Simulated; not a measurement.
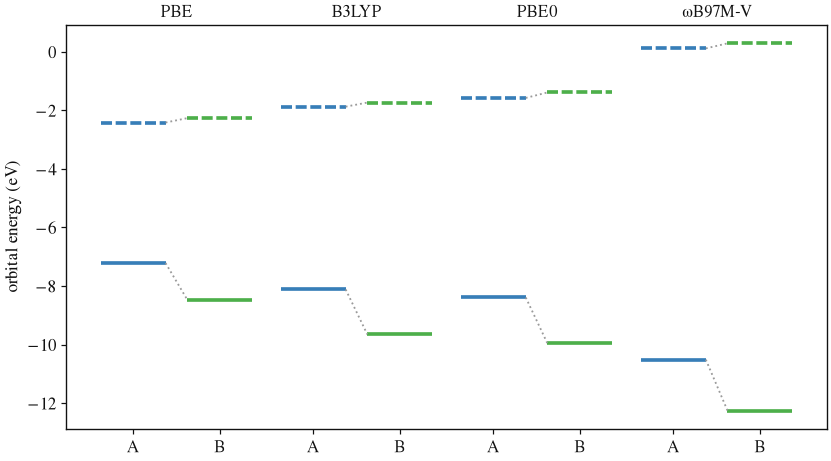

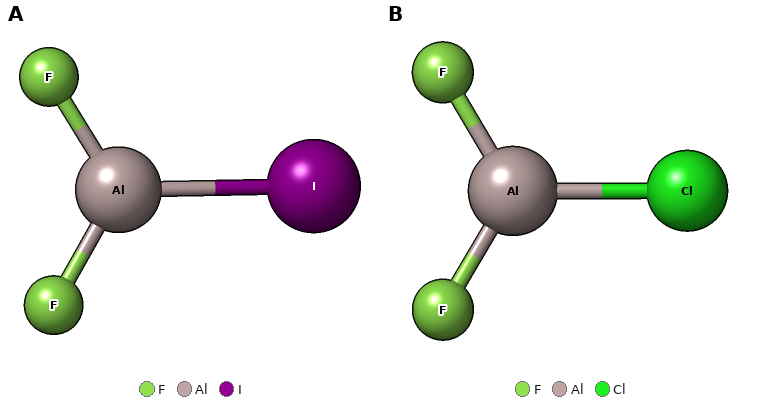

One change: A, AlIF₂ (SMILES [F][Al]([F])[I]), becomes B, AlClF₂ (SMILES [F][Al]([F])[Cl]). I on Al is replaced by Cl. HOMO (solid) and LUMO (dashed) computed in def2-TZVPP at PBE0-D4/def2-TZVP geometries, both minima by their frequencies, gas phase. Empty levels above zero depend strongly on the basis.

What does the change do to HOMO and LUMO?

Answer. PBE: the HOMO falls by 1.25 eV, the LUMO rises by 0.15 eV, and the separation goes from 4.80 to 6.20 eV. B3LYP: the HOMO falls by 1.53 eV, the LUMO rises by 0.14 eV, and the separation goes from 6.24 to 7.92 eV. PBE0: the HOMO falls by 1.57 eV, the LUMO rises by 0.19 eV, and the separation goes from 6.82 to 8.57 eV. ωB97M-V: the HOMO falls by 1.74 eV, the LUMO rises by 0.17 eV, and the separation goes from 10.63 to 12.54 eV.

Do the functionals agree on the effect?

Answer. They agree on the direction for both levels; the HOMO shift lies between −1.74 and −1.25 eV and the LUMO shift between 0.14 and 0.19 eV, while the separations themselves differ by up to 6.3 eV between functionals.

Note: core potentials past krypton; spin-orbit coupling is left out, and with I it can shift these values.
